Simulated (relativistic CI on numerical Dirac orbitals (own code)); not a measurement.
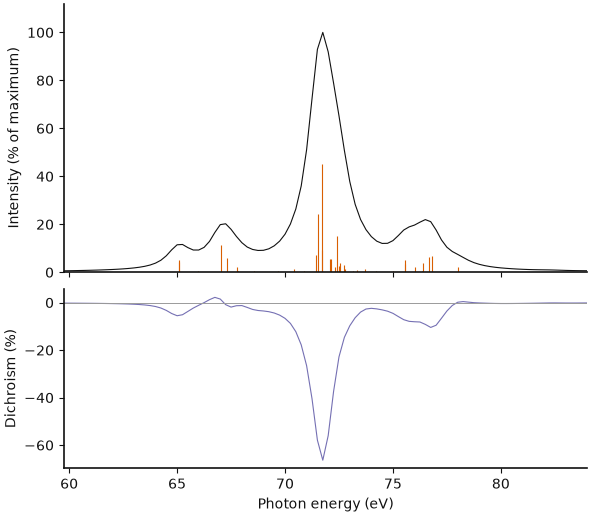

Computed core-level spectrum (absorption) of an ion of charge +3 in a field of Oh symmetry with 10Dq = 19,700 cm⁻¹. Sticks are the strongest transitions, on a scale of their own. Multiplet model: relativistic Dirac–Coulomb–Breit theory, one configuration a step, Slater integrals scaled by 0.8, 10 K, Voigt broadening (Lorentzian 1.2 eV, Gaussian 0.3 eV full widths), computed with a radial Dirac CI code. Dichroism is for the ground state at zero temperature, magnetised by an exchange field of 10 meV on Sz.

**Identify the element and the shell or line.**

M₂,₃ X-ray absorption of Ni³⁺ (nickel, Z = 28), initial configuration [Ar] 3d⁷. The main maxima lie at 65.1 eV (12), 67.2 eV (20), 71.7 eV (100) and 76.5 eV (22), heights in % of the largest; the centroid is at 71.8 eV. The ground state has S = 1.50. The circular dichroism (Δm = −1 less Δm = +1) is largest at 71.8 eV, −66 % of the isotropic maximum. The magnetised ground state has ⟨Lz⟩ = −0.78 and ⟨Sz⟩ = −1.02.

Caveat: free-ion energies, so absolute edge positions are off by a few eV from solids; core and valence shell share one n, so the strongest features autoionise and are far broader and can lie several eV off in experiment.
